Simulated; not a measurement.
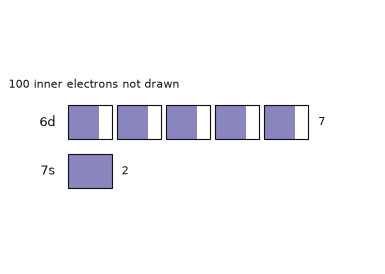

Fig. 1: The outer shells as the input fills them: a box for each of the 2l + 1 orbitals, shaded by the share of the shell that is filled, with the electron count at the right.

**Atomic calculation for Mt**

A free Mt atom in the configuration [Rn] 5f14 6d7 7s2 (open shells shared over both j by 2j + 1). Computed at this level: Dirac Kohn-Sham, LDA (Slater exchange, Perdew-Wang correlation), spin-unpolarised, spherical densities, finite nucleus (the in-house radial solver).

### What the run reported

- outcome: converged
- total energy: −43929.2075 hartree
- kinetic energy: 60833.9351 hartree
- electron–nucleus energy: −119950.2265 hartree
- Hartree energy: 15830.8585 hartree
- exchange–correlation energy: −643.774574 hartree
- radius at density 0.001 e/bohr³: 4.55 bohr
- SCF iterations: 15
- hardware: 1 thread of Intel Xeon, 163 GiB of memory available, shared host

### What is odd here

A numerical setting was moved from its usual value: mesh step h = 0.02. The program ran to the end, and its total energy equals that of the same run with the usual input (−43929.20750 hartree) within 10⁻⁵ hartree, so the oddity leaves no trace in it.

### Input
```
Z 109
configuration [Rn] 5f14 6d7 7s2
relativity Dirac
functional lda,pw
spin unpolarised
j_filling average
nucleus finite rms 6.0196 fm
c 137.035999084
mesh_step 0.02
max_iterations 88
```

Energies in input and log are in hartree, lengths in bohr (the nuclear radius in fm).

The run was one of a batch that the task file lists, launched with:
```bash
python <driver script> task.json out
```

### The program's output
```
1s1/2   1   2.0000       -6528.74621594
2s1/2   1   2.0000       -1308.75239553
2p1/2   1   2.0000       -1274.07617249
2p3/2   1   4.0000        -932.82819580
3s1/2   1   2.0000        -347.67041121
3p1/2   1   2.0000        -330.71393192
3p3/2   1   4.0000        -248.74794886
3d3/2   1   4.0000        -221.92361240
3d5/2   1   6.0000        -207.41890936
4s1/2   1   2.0000         -97.47340697
4p1/2   1   2.0000         -89.24036612
4p3/2   1   4.0000         -66.14688366
4d3/2   1   4.0000         -53.22596870
4d5/2   1   6.0000         -49.38621008
4f5/2   1   6.0000         -32.38254669
4f7/2   1   8.0000         -31.26589703
5s1/2   1   2.0000         -24.40562841
5p1/2   1   2.0000         -20.78074634
5p3/2   1   4.0000         -14.29392793
5d3/2   1   4.0000          -8.99444759
5d5/2   1   6.0000          -8.06263395
5f5/2   1   6.0000          -1.91608330
5f7/2   1   8.0000          -1.73504387
6s1/2   1   2.0000          -4.09505692
6p1/2   1   2.0000          -2.85306525
6p3/2   1   4.0000          -1.61748619
6d3/2   1   2.8000          -0.27840859
6d5/2   1   4.2000          -0.19637667
7s1/2   1   2.0000          -0.30702057
Etot -43929.20749789477
Ekin 60833.93509872192
Encl -119950.22651696004
Eh 15830.858494693273
Exc -643.7745743499243
err 1.7051747587867427e-09
it 15
```

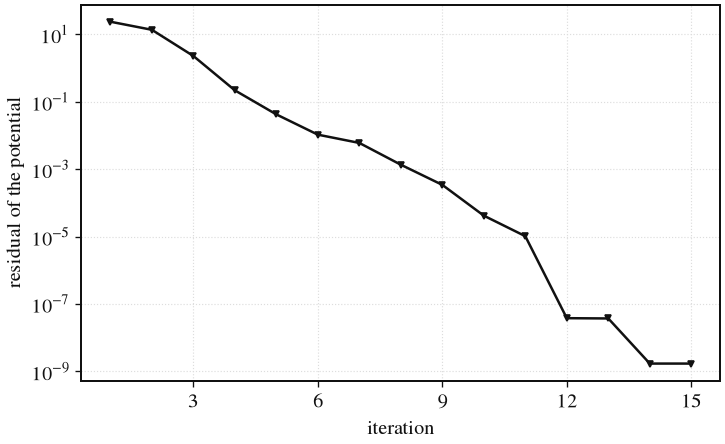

Fig. 2: Convergence: residual of the potential against the iteration. The residual falls almost steadily, with no more than small rises or pauses. It goes from 24 to 1.7×10⁻⁹ in 15 steps.

Timing: of two timed runs behind this, the shorter took 0.07 s of wall time and the longer 0.18 s, on one thread of Intel Xeon 6975P-C. The machines were shared, so the times are rough.
